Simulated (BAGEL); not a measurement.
**C4H5N (SMILES N#CC1CC1): HF/def2-SVP (density fitting with cc-pvqz-jkfit)**

What is the vertical ionisation energy of C4H5N at HF/def2-SVP (density fitting with cc-pvqz-jkfit)? 

The calculation is run with BAGEL 1.2.2.

3 further runs of the same task are left out: 2 that didn't finish, 1 set aside as unsound or not needed. Runs told in other sessions of the task aren't counted.

### Step 1. The structure to begin with

C4H5N: 10 atoms, total charge 0, spin state singlet. SMILES: `N#CC1CC1`. The shape is that of a PBE0-D4/def2-TZVP optimisation.

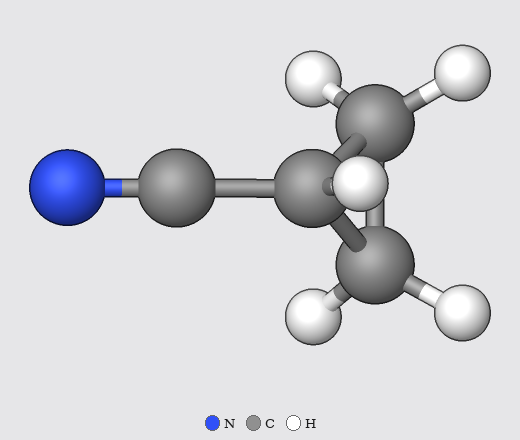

The structure, seen from a chosen angle (nitrogen blue, carbon grey, hydrogen white).

### Step 2. A single-point energy at HF/def2-SVP (density fitting with cc-pvqz-jkfit)

The input, input.json:

```json
{ "bagel" : [

{
  "title" : "molecule",
  "basis" : "svp",
  "df_basis" : "cc-pvqz-jkfit",
  "angstrom" : "true",
  "geometry" : [
    { "atom" : "N", "xyz" : [      -0.808350,      -1.603690,       2.143310 ] },
    { "atom" : "C", "xyz" : [      -0.227020,      -1.026550,       1.334650 ] },
    { "atom" : "C", "xyz" : [       0.485970,      -0.305090,       0.325590 ] },
    { "atom" : "C", "xyz" : [      -0.149070,      -0.123390,      -1.030700 ] },
    { "atom" : "C", "xyz" : [      -0.031320,       1.042010,      -0.114380 ] },
    { "atom" : "H", "xyz" : [       1.560200,      -0.440310,       0.359570 ] },
    { "atom" : "H", "xyz" : [       0.512860,      -0.183360,      -1.884550 ] },
    { "atom" : "H", "xyz" : [      -1.127440,      -0.561410,      -1.176010 ] },
    { "atom" : "H", "xyz" : [      -0.928870,       1.403660,       0.369150 ] },
    { "atom" : "H", "xyz" : [       0.713040,       1.798120,      -0.326610 ] }
  ]
},

{
  "title" : "hf"
},

{
  "title" : "print",
  "file" : "orbitals.molden",
  "orbitals" : "true"
}

]}
```

Launch:

```console
$ BAGEL_NUM_THREADS=1 BAGEL input.json > input.out
```

Standard output:

```text
* using 1 threads per process

  ===============================================================
  ===============================================================

  *** Geometry ***

  { "atom" : "N", "xyz" : [     -1.527560,     -3.030535,      4.050269 ] },
  { "atom" : "C", "xyz" : [     -0.429006,     -1.939898,      2.522123 ] },
  { "atom" : "C", "xyz" : [      0.918350,     -0.576537,      0.615276 ] },
  { "atom" : "C", "xyz" : [     -0.281701,     -0.233173,     -1.947741 ] },
  { "atom" : "C", "xyz" : [     -0.059186,      1.969114,     -0.216147 ] },
  { "atom" : "H", "xyz" : [      2.948351,     -0.832065,      0.679489 ] },
  { "atom" : "H", "xyz" : [      0.969165,     -0.346500,     -3.561283 ] },
  { "atom" : "H", "xyz" : [     -2.130553,     -1.060911,     -2.222337 ] },
  { "atom" : "H", "xyz" : [     -1.755310,      2.652533,      0.697592 ] },
  { "atom" : "H", "xyz" : [      1.347450,      3.397954,     -0.617203 ] },

  Number of auxiliary basis functions:      785

  Since a DF basis is specified, we compute 2- and 3-index integrals:
    o Being stored without compression. Storage requirement is 0.057 GB

  Number of basis functions:       95
  Number of electrons      :       36

    * METHOD: MOLECULE                             0.71

  *** RHF ***

  === Nuclear Repulsion ===
   148.5472769250

      * DIIS with orbital gradients will be used.

  === RHF iteration (svp) ===
      0       -208.46165126          0.01505840           0.12
      1       -208.57912003          0.01017385           0.12
      2       -208.63199507          0.00250970           0.12
      3       -208.63593705          0.00094326           0.12
      4       -208.63641076          0.00012501           0.12
      5       -208.63642941          0.00005626           0.12
      6       -208.63643264          0.00002013           0.13
      7       -208.63643330          0.00000724           0.13
      8       -208.63643341          0.00000444           0.12
      9       -208.63643344          0.00000263           0.12
     10       -208.63643346          0.00000097           0.12
     11       -208.63643346          0.00000025           0.12
     12       -208.63643346          0.00000006           0.12
     13       -208.63643346          0.00000002           0.12
     14       -208.63643346          0.00000001           0.12
    * SCF iteration converged.

    * Permanent dipole moment:
           (   -0.690229,    -0.938730,     1.282483) a.u.

    * METHOD: HF                                   2.09

    * METHOD: PRINT                                0.02

  ===============================================================
```

It took 3 s on 1 thread of Arm Neoverse V1, shared host; peak memory 0.18 GiB.

### Step 3. The doublet cation

The input, input.json:

```json
{ "bagel": [

{
  "title": "molecule",
  "basis": "svp",
  "df_basis": "cc-pvqz-jkfit",
  "angstrom": true,
  "geometry": [
    { "atom": "N", "xyz": [      -0.808350,      -1.603690,       2.143310 ] },
    { "atom": "C", "xyz": [      -0.227020,      -1.026550,       1.334650 ] },
    { "atom": "C", "xyz": [       0.485970,      -0.305090,       0.325590 ] },
    { "atom": "C", "xyz": [      -0.149070,      -0.123390,      -1.030700 ] },
    { "atom": "C", "xyz": [      -0.031320,       1.042010,      -0.114380 ] },
    { "atom": "H", "xyz": [       1.560200,      -0.440310,       0.359570 ] },
    { "atom": "H", "xyz": [       0.512860,      -0.183360,      -1.884550 ] },
    { "atom": "H", "xyz": [      -1.127440,      -0.561410,      -1.176010 ] },
    { "atom": "H", "xyz": [      -0.928870,       1.403660,       0.369150 ] },
    { "atom": "H", "xyz": [       0.713040,       1.798120,      -0.326610 ] }
  ]
},

{
  "title": "uhf",
  "charge": 1,
  "nopen": 1
},

{
  "title": "print",
  "file": "orbitals.molden",
  "orbitals": true
}

]}
```

Launch:

```console
$ BAGEL_NUM_THREADS=1 BAGEL input.json > input.out
```

Standard output:

```text
* using 1 threads per process

  ===============================================================
  ===============================================================

  *** Geometry ***

  { "atom" : "N", "xyz" : [     -1.527560,     -3.030535,      4.050269 ] },
  { "atom" : "C", "xyz" : [     -0.429006,     -1.939898,      2.522123 ] },
  { "atom" : "C", "xyz" : [      0.918350,     -0.576537,      0.615276 ] },
  { "atom" : "C", "xyz" : [     -0.281701,     -0.233173,     -1.947741 ] },
  { "atom" : "C", "xyz" : [     -0.059186,      1.969114,     -0.216147 ] },
  { "atom" : "H", "xyz" : [      2.948351,     -0.832065,      0.679489 ] },
  { "atom" : "H", "xyz" : [      0.969165,     -0.346500,     -3.561283 ] },
  { "atom" : "H", "xyz" : [     -2.130553,     -1.060911,     -2.222337 ] },
  { "atom" : "H", "xyz" : [     -1.755310,      2.652533,      0.697592 ] },
  { "atom" : "H", "xyz" : [      1.347450,      3.397954,     -0.617203 ] },

  Number of auxiliary basis functions:      785

  Since a DF basis is specified, we compute 2- and 3-index integrals:
    o Being stored without compression. Storage requirement is 0.057 GB

  Number of basis functions:       95
  Number of electrons      :       36

    * METHOD: MOLECULE                             0.72

  *** Open-shell HF ***

  === Nuclear Repulsion ===
   148.5472769250

      * DIIS with orbital gradients will be used.

  === UHF iteration (svp) ===
      0       -208.09758639          0.02778551           0.25
      1       -208.19569146          0.02068708           0.25
      2       -208.21146159          0.01830348           0.25
      3       -208.26007435          0.00147727           0.25
      4       -208.26224650          0.00059474           0.26
      5       -208.26303986          0.00042451           0.25
      6       -208.26382640          0.00032073           0.25
      7       -208.26449676          0.00024913           0.25
      8       -208.26483230          0.00015162           0.25
      9       -208.26501226          0.00010467           0.25
     10       -208.26510931          0.00006736           0.25
     11       -208.26516001          0.00003928           0.25
     12       -208.26517385          0.00002980           0.26
     13       -208.26518356          0.00001069           0.25
     14       -208.26518384          0.00000477           0.24
     15       -208.26518393          0.00000302           0.24
     16       -208.26518394          0.00000222           0.25
     17       -208.26518397          0.00000137           0.25
     18       -208.26518397          0.00000090           0.24
     19       -208.26518397          0.00000066           0.24
     20       -208.26518398          0.00000021           0.24
     21       -208.26518398          0.00000014           0.25
     22       -208.26518398          0.00000007           0.25
     23       -208.26518398          0.00000003           0.25
     24       -208.26518398          0.00000002           0.25
     25       -208.26518398          0.00000001           0.25
     26       -208.26518398          0.00000001           0.25
    * SCF iteration converged.

    * S^2 (UHF) is 0.8697

    * Permanent dipole moment:
           (   -0.601704,    -0.717231,     0.989439) a.u.

    * METHOD: UHF                                  7.03

    * METHOD: PRINT                                0.02

  ===============================================================
```

Wall time 8.1 s (1 thread of Arm Neoverse V1, shared host); peak memory 0.18 GiB.

### Step 4. What came out

At HF/def2-SVP (density fitting with cc-pvqz-jkfit):

```
                                          quantity          value
                       singlet C4H5N: total energy  -208.63643 Eh
                      singlet C4H5N: dipole moment         4.40 D
                        singlet C4H5N: HOMO energy      -11.47 eV
                        singlet C4H5N: LUMO energy        4.22 eV
                      singlet C4H5N: HOMO–LUMO gap       15.69 eV
                      doublet cation: total energy  -208.26518 Eh
                              doublet cation: ⟨S²⟩          0.870
vertical ionisation energy (to the doublet cation)      10.102 eV
```

The vertical ionisation energy comes to 10.10 eV (975 kJ/mol). The negative HOMO energy of the first species, 11.47 eV, lies 1.37 eV above that difference. ⟨S²⟩ (doublet cation) is 0.87 where a pure doublet has 0.75: the reference is spin-contaminated.
